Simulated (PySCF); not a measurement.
Consider C5H6F2NOS (SMILES C[n+]1csc(OC(F)F)c1) (charge +1).

Input

```
{"job": {"kind": "nmr", "xc": "PBE0", "basis": "pcSseg-1"}, "charge": 1, "multiplicity": 1}
C     -2.772491    -0.246718     0.305226
N     -1.399547     0.108361     0.046817
C     -0.999558     1.304505    -0.334854
S      0.673506     1.430902    -0.548228
C      0.837118    -0.238832    -0.081727
O      2.000126    -0.912265    -0.020208
C      3.171639    -0.214414    -0.142632
F      3.251064     0.734656     0.803556
F      3.215052     0.433302    -1.319275
C     -0.381535    -0.781441     0.199404
H     -3.034794    -1.147064    -0.250259
H     -3.433493     0.563186     0.005788
H     -2.913078    -0.444552     1.369174
H     -1.671778     2.127960    -0.496803
H      4.012927    -0.914982    -0.058594
H     -0.562756    -1.793659     0.511205
```

Run with:

```sh
OMP_NUM_THREADS=1 python probes_run.py task.json out
```

Geometry: GFN2-xTB.

Method: PySCF 2.14.0, PBE0/pcSseg-1, SCF density, gas phase, non-relativistic.

> Predict the electron density and electron localisation function between the atoms.

C–N (1.32 Å): ρ is about 2.5 e/Å³ halfway; the ELF peaks at about 0.90 between the atoms (localised, covalent bonding).
C–O (1.35 Å): ρ is about 2.4 e/Å³ halfway, with its minimum of 2 e/Å³ about 0.5 Å from C; the ELF peaks at about 0.90 between the atoms (a polar covalent bond).
C–C (1.36 Å): ρ at the midpoint is about 2.2 e/Å³; the ELF peaks at about 0.95 between the atoms; localised, covalent bonding.
C–S (1.69 Å): ρ at the midpoint is about 1.5 e/Å³; the ELF peaks at about 0.90 between the atoms: localised, covalent bonding.

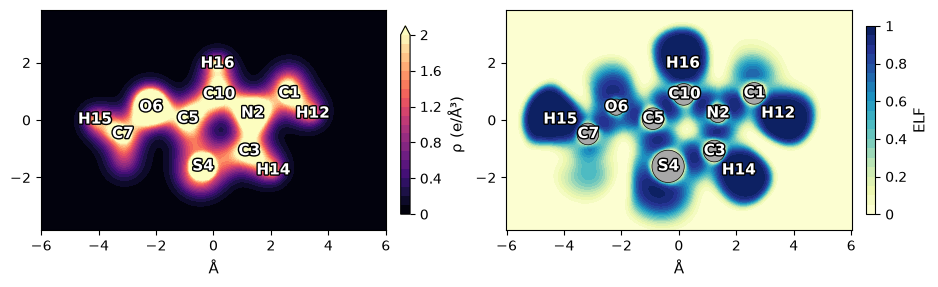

Computed electron density and electron localisation function on the plane of atoms C3, S4 and C5, in this order. Grey discs cover the atomic cores in the ELF map. 

The PBE0/pcSseg-1 NMR shielding run behind this (16 atoms in its input) took 23 s of wall time on one thread of AMD EPYC 9R45, with a peak memory of 0.92 GiB. The host was shared with other jobs.
